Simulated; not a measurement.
## 1T-HgBr2 bilayer, AB: dipole of the cell against applied field, fitted and tested on a withheld row

System: 1T-HgBr2 bilayer, AB, 4 Br and 2 Hg in the cell. Cell as run: a = 3.977, b = 3.977, c = 27.172 Å, angles 90.0, 90.0, 120.0°, 6 atoms. From the study “1T-HgBr2 bilayer (AB) in a perpendicular field”.

Method: plane-wave DFT, LDA, built-in PAW; response to a field along the normal, atoms held. The program's warnings: xc potential rough in thin density. Semilocal functionals give gaps that are too small, and excitons are not included. The field series itself is without spin-orbit coupling.

Results; the value marked ? is withheld:

```csv
applied field (V/Å),dipole of the cell (e·Å)
-0.25,-0.1811
-0.03,-0.0217
0,0.0000
0.03,0.0217
0.15,?
0.25,0.1811
```

Q: Fit the rows given and predict the dipole of the cell at applied field = 0.15 V/Å.

**Law.** In a weak field the induced dipole is proportional to the field, so the points should lie on a straight line whose intercept is the permanent dipole. In symbols, p = c0 + c1 F, with dipole of the cell in e·Å.

**Fit.** Least squares on 5 rows: the means are 0 for F and 0 for the value; the sums about the means are Sxx = 0.1268 and Sxy = 0.091852. So c1 = Sxy/Sxx = 0.724385 and c0 = 0 − c1 × 0 = 0.

```csv
applied field (V/Å),computed,fit,computed − fit
-0.25,-0.1811,-0.18110,0.00000
-0.03,-0.0217,-0.02173,0.00003
0,0.0000,0.00000,0.00000
0.03,0.0217,0.02173,-0.00003
0.25,0.1811,0.18110,0.00000
```

The slope, 0.724 e Å²/V, is the response of the cell; times 14.40 eV Å it is a polarisability volume α of 10.4 Å³. Over the cell's area of 13.69 Å², 4πα/A = 9.57 Å, which in a slab model is d (1 − 1/ε).

**Prediction.** At applied field = 0.15 V/Å the law predicts 0.10866 e·Å. The computed value is 0.1086 e·Å, within one unit of its last digit of the prediction. The row lies between fitted rows, so this is an interpolation. The miss is of the size of the rounding of the printed values.

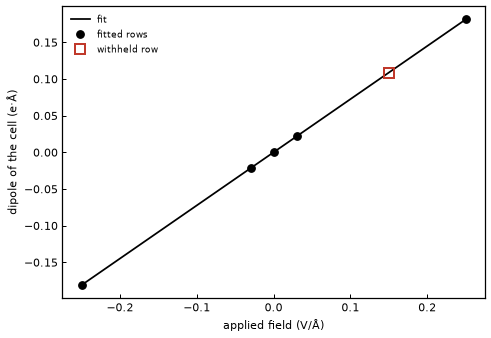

The rows, the fitted law and the withheld row.

Wall times in the study that this comes from, which may hold more runs than are used here (LDA, HgBr2, 6 atoms, k-mesh 18×18×1, cutoff 420 eV), all on 4 threads of Arm Neoverse V2, shared host:

| run | runs | wall time |
| --- | --- | --- |
| SCF, bands and DOS | 2 | 30 to 31 s each |
| SCF and bands | 4 | 23 s each |

[Logs are printed without paths, hosts, clocks, repeated set-up lines and the standing remarks that a program may print on its own settings, such as how far it seeks lower states.]

[Hosts, paths, dates, database ids (printed as entryN), source tags and the programs' standing remarks are cut or masked in the printed files.]

[Maps of the electrostatic potential energy from the program leave out the sawtooth potential of an applied field or a dipole correction, so their vacuum need not be flat; planar profiles and work functions include it.]
